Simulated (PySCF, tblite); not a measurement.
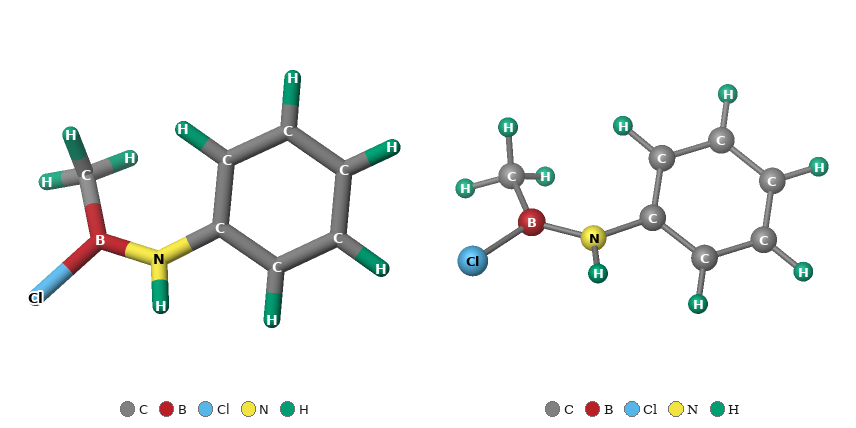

Two views of one molecule.

Computed geometry: GFN2-xTB optimisation. A GFN2-xTB frequency run at this geometry shows a minimum.

Give the formula.

C₇H₉BClN, 19 atoms: 7 carbon, 9 hydrogen, 1 boron, 1 chlorine and 1 nitrogen.

Write the SMILES.

CB(Cl)Nc1ccccc1

The parts below concern this one geometry. Atoms keep their numbers from picture to picture.

## Symmetry

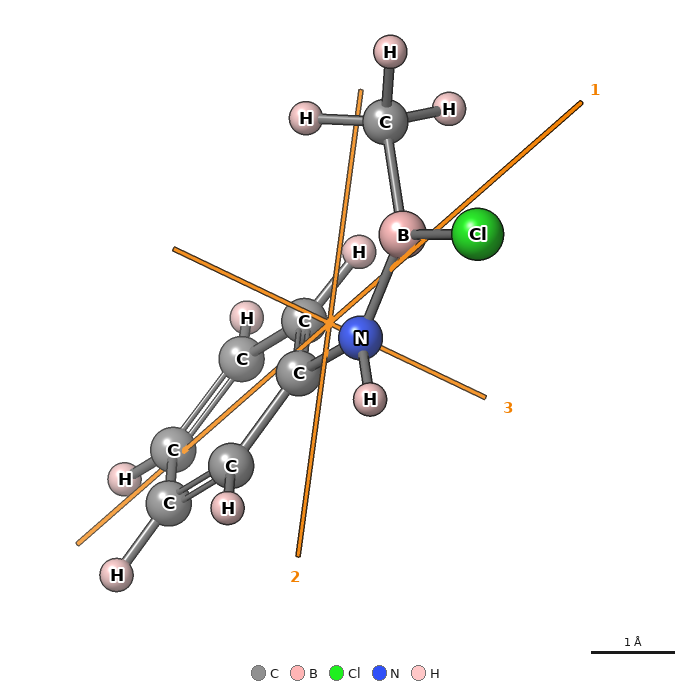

The three principal axes of inertia are drawn and numbered. Distant atoms are faded towards the background colour. A GFN2-xTB frequency run at this geometry shows a minimum. Masses are those of the most abundant isotopes; constants are for the rigid equilibrium geometry.

Which line is the a axis (least moment of inertia), which b and which c?

a is line 1, b is line 2, c is line 3; the moments are 165, 916, 1058 u Å².

Classify the rotor and give the rotational constants (MHz).

An asymmetric top (C1): A = 3058, B = 552, C = 478 MHz. Ray's parameter κ is −0.94, close to the prolate limit.

## Charges

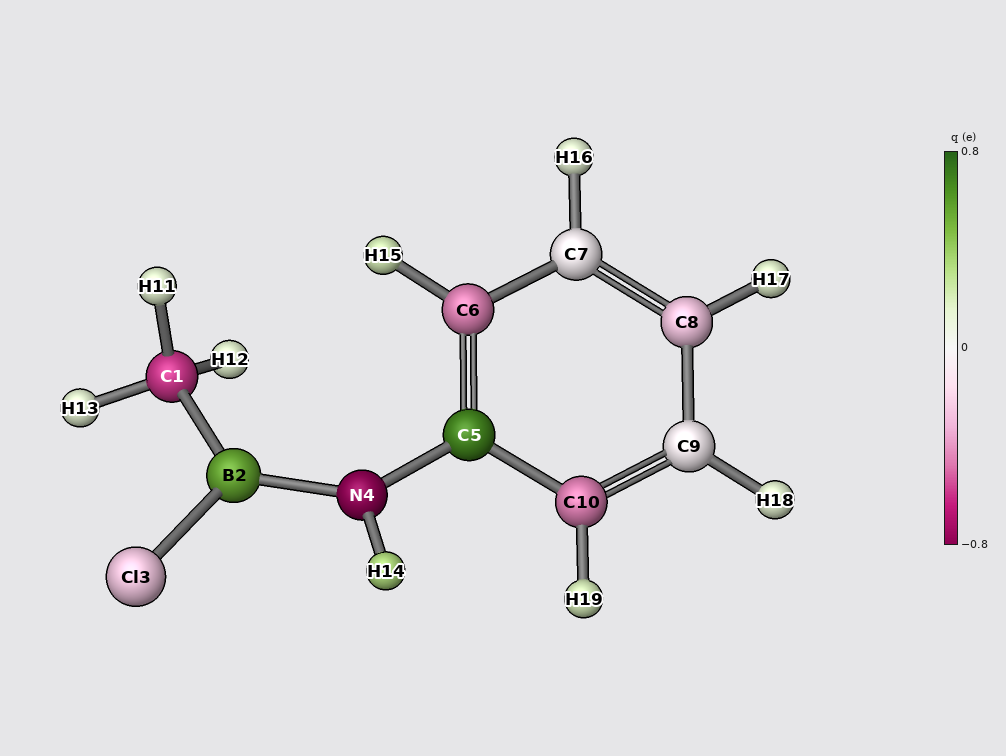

Atoms are coloured by their ESP-fitted charges. A GFN2-xTB frequency run at this geometry shows a minimum. Properties computed with PBE0/pcSseg-1, gas phase (PySCF 2.14.0).

Which atom carries the highest charge (most positive or least negative)?

C5 (0.67 e).

And the lowest?

N4 (−0.79 e).

List the ESP-fitted charges.

```json
{"atom": "C1", "value (e)": "−0.59"}
{"atom": "B2", "value (e)": "0.56"}
{"atom": "Cl3", "value (e)": "−0.24"}
{"atom": "N4", "value (e)": "−0.79"}
{"atom": "C5", "value (e)": "0.67"}
{"atom": "C6", "value (e)": "−0.45"}
{"atom": "C7", "value (e)": "−0.04"}
{"atom": "C8", "value (e)": "−0.25"}
{"atom": "C9", "value (e)": "−0.05"}
{"atom": "C10", "value (e)": "−0.45"}
{"atom": "H11", "value (e)": "0.14"}
{"atom": "H12", "value (e)": "0.15"}
{"atom": "H13", "value (e)": "0.14"}
{"atom": "H14", "value (e)": "0.34"}
{"atom": "H15", "value (e)": "0.21"}
{"atom": "H16", "value (e)": "0.14"}
{"atom": "H17", "value (e)": "0.16"}
{"atom": "H18", "value (e)": "0.14"}
{"atom": "H19", "value (e)": "0.20"}
```

## Electronic properties

A GFN2-xTB frequency run at this geometry shows a minimum. Properties computed with PBE0/pcSseg-1, gas phase (PySCF 2.14.0).

What does the calculation give?

- dipole moment: 2.00 D
- HOMO energy (Kohn–Sham orbital): −6.72 eV
- LUMO energy (Kohn–Sham orbital): −0.58 eV
- HOMO–LUMO gap: 6.14 eV

## NMR shielding

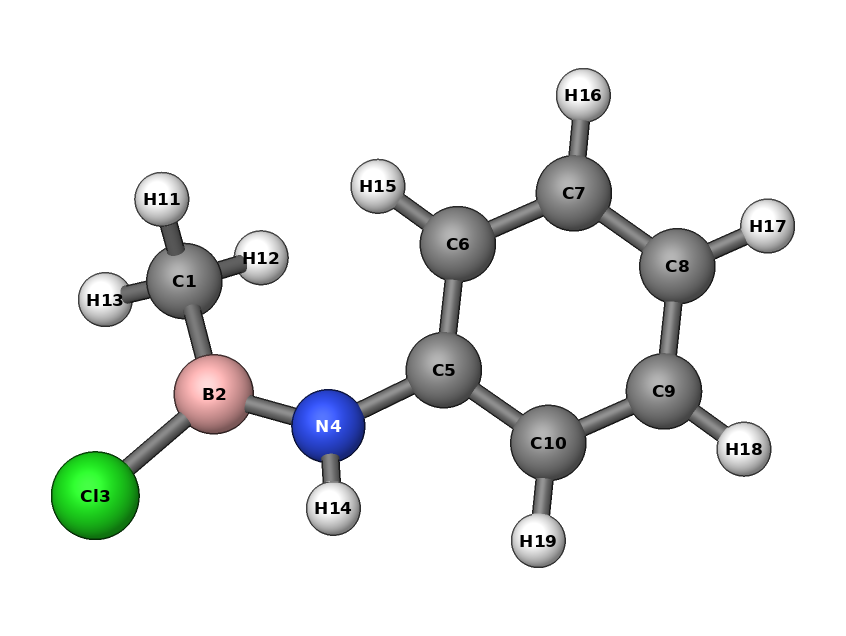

A GFN2-xTB frequency run at this geometry shows a minimum. Properties computed with GIAO PBE0/pcSseg-1 NMR shielding, non-relativistic, gas phase (PySCF 2.14.0). Principal shieldings σ11 ≤ σ22 ≤ σ33, span Ω = σ33 − σ11, skew κ = 3(σiso − σ22)/Ω.

Give the shielding tensors of the N atoms.

| atom | σ11 | σ22 | σ33 | σiso | Ω | κ |
| --- | --- | --- | --- | --- | --- | --- |
| N4 | 23.2 | 146.1 | 162.1 | 110.5 | 138.9 | −0.77 |

Shieldings and span in ppm.

## Quadrupole coupling

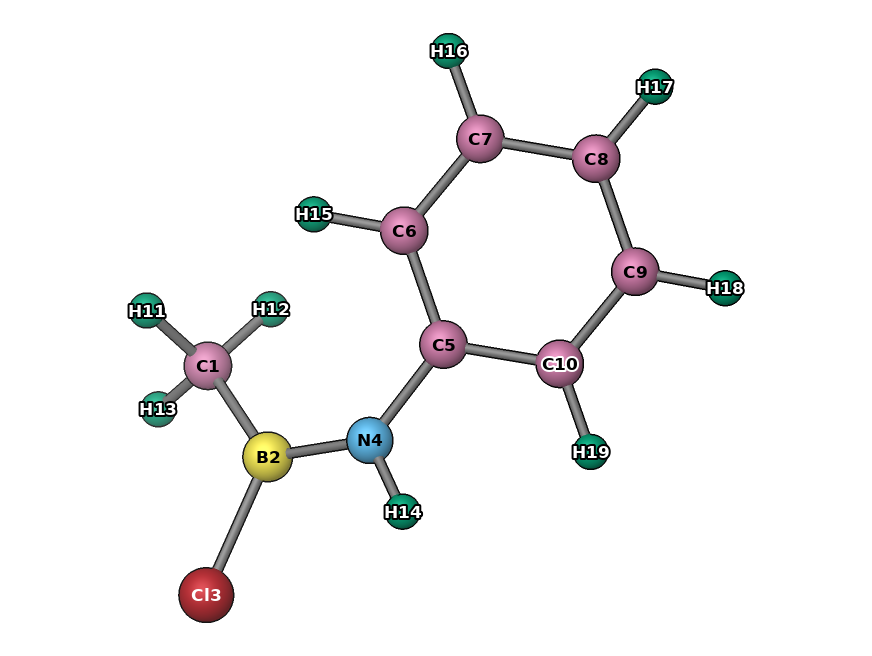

A GFN2-xTB frequency run at this geometry shows a minimum. Electric field gradients from the ground-state density, PBE0/pcSseg-1 (PySCF 2.14.0), non-relativistic apart from any core potentials.

Give the largest field-gradient component, the quadrupole coupling constant and the asymmetry for 11B at B2 (Q = 40.59 mb), 35Cl at Cl3 (Q = −81.7 mb), 14N at N4 (Q = 20.44 mb), 2H at H11 (Q = 2.86 mb), 2H at H12 (Q = 2.86 mb), 2H at H13 (Q = 2.86 mb), 2H at H14 (Q = 2.86 mb).

```
atom  V_zz (a.u.)  e²qQ/h (MHz)     η
  B2        0.329          3.14  0.80
 Cl3        2.066         −39.7  0.44
  N4       −0.640         −3.07  0.65
 H11        0.319         0.215  0.01
 H12        0.319         0.214  0.02
 H13        0.318         0.214  0.00
 H14        0.388         0.261  0.18
```

The geometry is semi-empirical. Around B such bond lengths and angles can be off by a tenth of an ångström or more and by several degrees, and values that hang on the shape move with them.

Wall times with 19 atoms in the input: PBE0/pcSseg-1 NMR shielding in PySCF, 48 s, on one thread of Arm Neoverse V1. Time covers all that its run computed. The hosts were shared, so the times are rough.
